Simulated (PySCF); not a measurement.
C₇H₁₃Al, SMILES C1[CH2][AlH][C@@H](C2CC2)C1, singlet, geometry in Å:

```xyz
21

C     -2.2550    -0.6719    -0.1888
C     -2.6330     0.7894    -0.5045
Al    -0.8572     1.5501    -0.8785
C      0.1938     0.0102    -0.2126
C      1.4624     0.2157     0.5749
C      2.4983    -0.8708     0.6831
C      2.7839     0.3705    -0.1146
C     -0.9112    -0.7483     0.5505
H     -2.1622    -1.2358    -1.1356
H     -3.0375    -1.1899     0.3925
H     -3.0475     1.2779     0.3993
H     -3.4145     0.8734    -1.2758
H     -0.4098     2.9494    -1.4960
H      0.4433    -0.5849    -1.1181
H      1.3386     0.8213     1.4820
H      2.3114    -1.7982     0.1331
H      3.0233    -1.0105     1.6322
H      3.5045     1.0905     0.2826
H      2.7975     0.2851    -1.2057
H     -1.0312    -0.2906     1.5515
H     -0.6280    -1.8001     0.7358
```

GIAO shifts, PBE0/pcSseg-1 (IEF-PCM acetonitrile), PySCF 2.14.0, at a PBE0-D3(BJ)/def2-SVP geometry (no frequency check), against TMS for ¹³C and AlH₄⁻ for ²⁷Al computed at the same level (²⁷Al: the usual scale starts at aqueous Al³⁺ instead). fully decoupled, line heights follow the number of nuclei, widths are arbitrary (no quadrupolar broadening); values of one conformer, averaged over methyl-type rotors and exact or near symmetry; other conformers aren't averaged in.

Q: Which ¹³C signals does it give?

A: 7 signals.


```csv
δ (ppm),nuclei,atoms
37.9,1,C8
37.0,1,C4
29.2,1,C1
14.4,1,C5
12.4,1,C2
9.4,1,C6
6.7,1,C7
```

The order of signals that lie close, as those under 2 ppm apart, is within the error of the method.

Q: Which ²⁷Al signals does it give?

A: 1 signal.


```tsv
δ (ppm)	nuclei	atoms
211.4	1	Al3
```

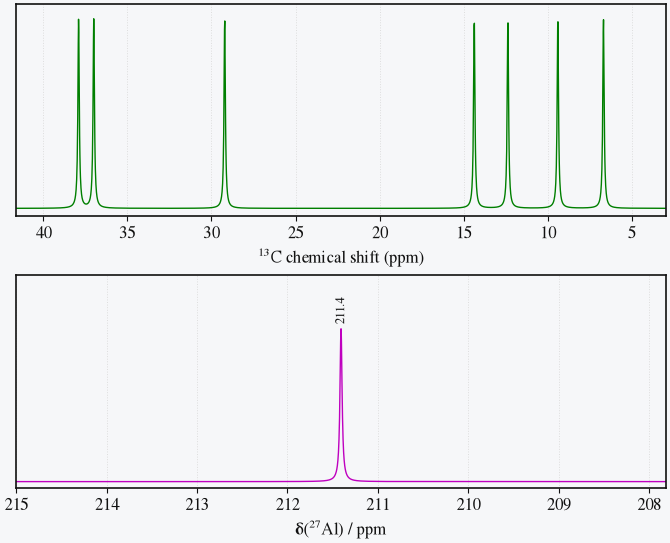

Cost: the PBE0/pcSseg-1 NMR shielding run behind this (21 atoms in its input) took 38 s of wall time on one thread of Arm Neoverse V1, with a peak memory of 1.1 GiB. The host was shared with other jobs, which can slow a run.
